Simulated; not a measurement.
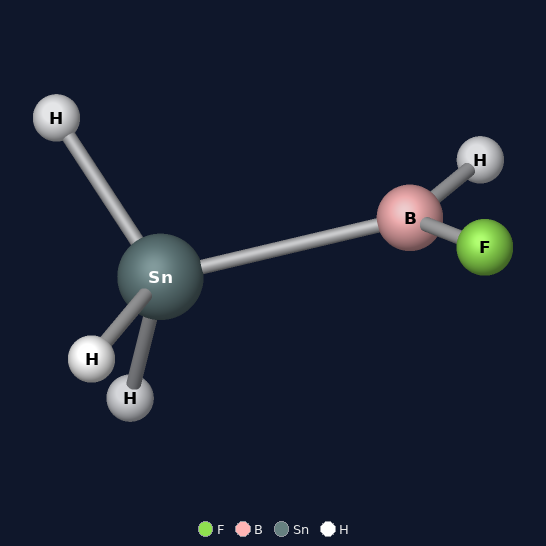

Computed geometry: PBE0-D4/def2-TZVP optimisation. No frequency run is at hand to confirm it as a minimum. Level of theory: RKS PBE0-D4/def2-TZVPP, core potentials on Sn.

What does the calculation give?

The species is BFH₄Sn (`F[BH][SnH3]`).
- HOMO energy (Kohn–Sham orbital): −7.82 eV
- LUMO energy (Kohn–Sham orbital): −1.81 eV
- HOMO–LUMO gap: 6.01 eV
- dispersion correction: −8.4 kJ/mol

Timing: the PBE0-D4/def2-TZVPP run behind this (7 atoms in its input) took 2.4 s of wall time on 2 threads of Arm Neoverse V2. The host was shared, so the time is rough. The program was a development build.
